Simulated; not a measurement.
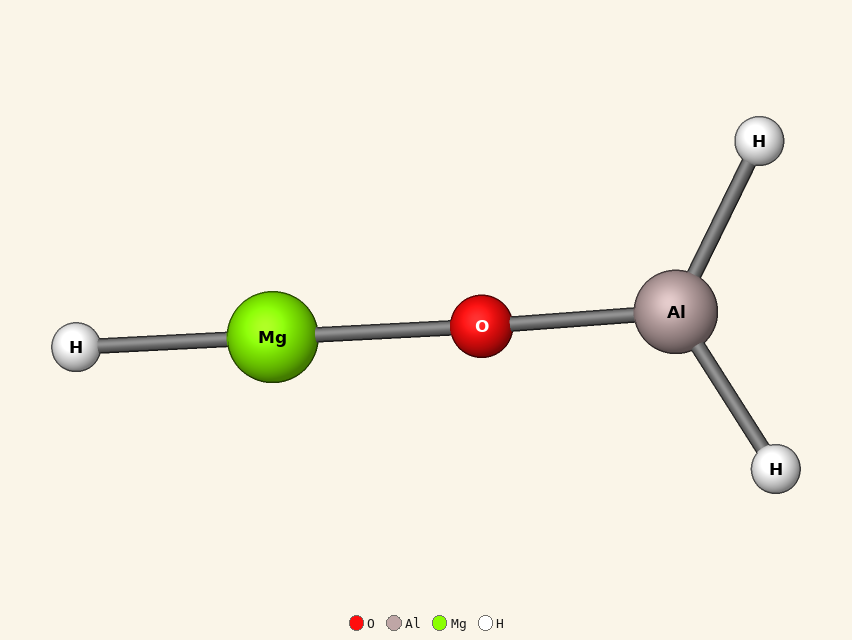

Rendered structure (ball-and-stick style). Every bond is drawn as one stick, whatever its order.

What does the picture show?

Formula AlH₃MgO. All atoms lie on one plane. Coordination: 1 O linear; 1 Al trigonal planar; 1 Mg linear.

More results for the same structure follow; atom numbers are the same in all pictures, views and colours differ. The computed structure is the end point of a PBE0-D4/def2-TZVP optimisation. No frequency run is at hand to confirm it as a minimum.

### Geometry

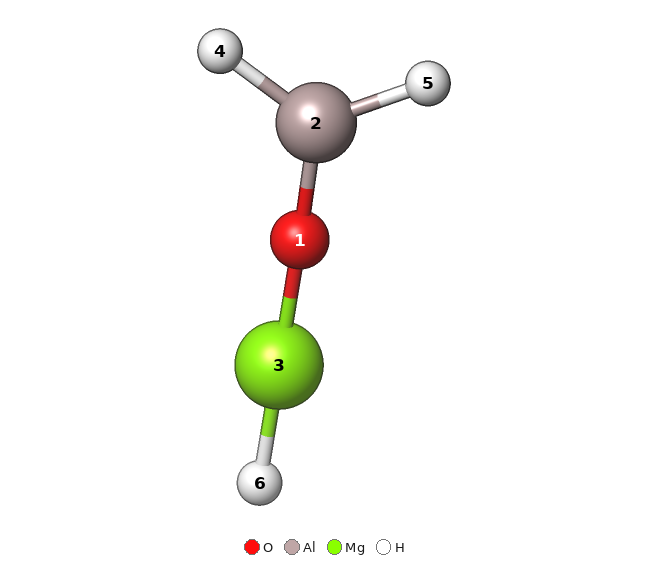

Atoms carry their numbers in the input. No frequency run is at hand to confirm it as a minimum.

What are the angles Al2–O1–Mg3, O1–Al2–H4, O1–Al2–H5, H4–Al2–H5, O1–Mg3–H6?

```json
{"angle": "Al2–O1–Mg3", "degrees": "178.7"}
{"angle": "O1–Al2–H4", "degrees": "119.8"}
{"angle": "O1–Al2–H5", "degrees": "119.8"}
{"angle": "H4–Al2–H5", "degrees": "120.4"}
{"angle": "O1–Mg3–H6", "degrees": "180.0"}
```

### Electronic properties

No frequency run is at hand to confirm it as a minimum. Method: RKS PBE0-D4/def2-TZVPP.

Computed properties:

- HOMO energy (Kohn–Sham orbital): −7.53 eV
- LUMO energy (Kohn–Sham orbital): −0.84 eV
- HOMO–LUMO gap: 6.68 eV

### Charges

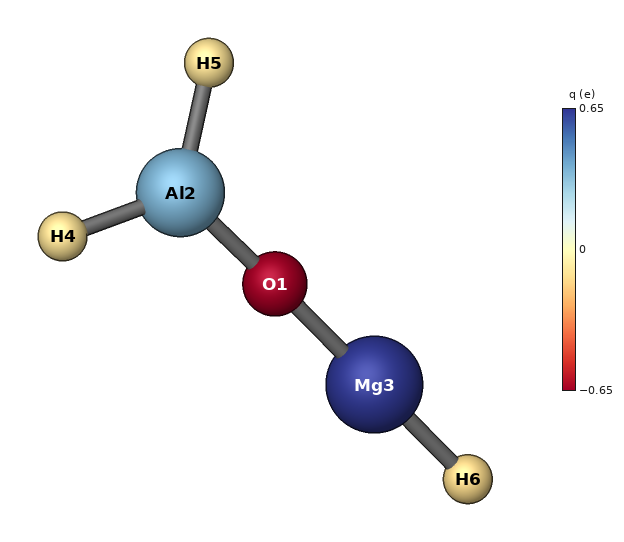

Atoms are coloured by their Mulliken charges. No frequency run is at hand to confirm it as a minimum. Level of theory: RKS PBE0-D4/def2-TZVP.

Give the Mulliken charges atom by atom.

```csv
atom,value (e)
O1,−0.64
Al2,0.36
Mg3,0.64
H4,−0.11
H5,−0.11
H6,−0.14
```

### Dipole moment

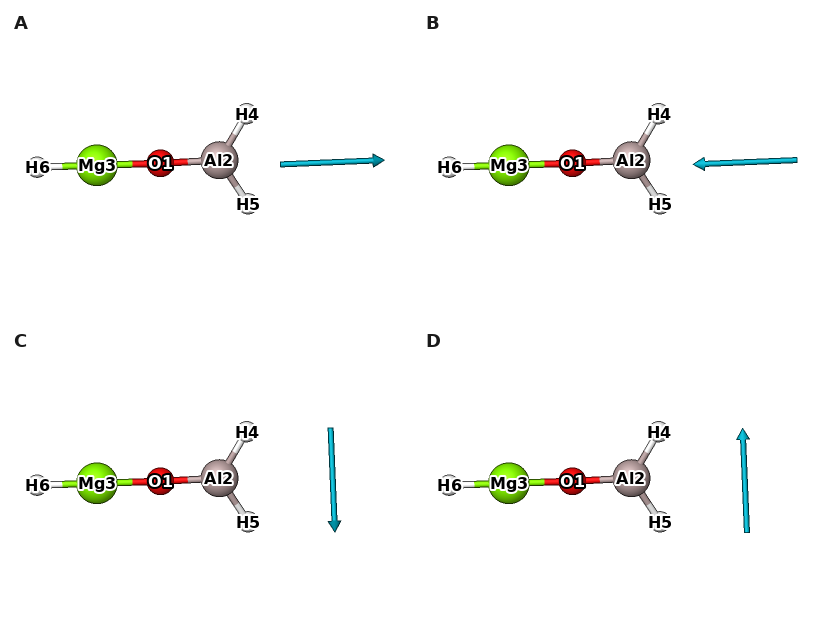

The same molecule four times, each with an arrow. No frequency run is at hand to confirm it as a minimum. Method: RKS PBE0-D4/def2-TZVP.

**Which arrow points along the dipole moment, from the negative to the positive end?**

B. The dipole moment is 1.07 D; it points from the side of H4, H5 to the side of H6 (the outermost atoms at the two ends).

Mulliken values depend strongly on the basis set and can even reverse the polarity of a bond.

Wall times with 6 atoms in the input: PBE0-D4/def2-TZVPP, 1.7 s; PBE0-D4/def2-TZVP, 8.5 s. They ran on 2 threads of Arm Neoverse V2. Launch command: `dft run in.yaml --threads 2 --pin off --events-out ev --progress --plain --max-ram 4352MiB`. This isn't a like-for-like benchmark. The hosts were shared, so the times are rough. The program was a development build.
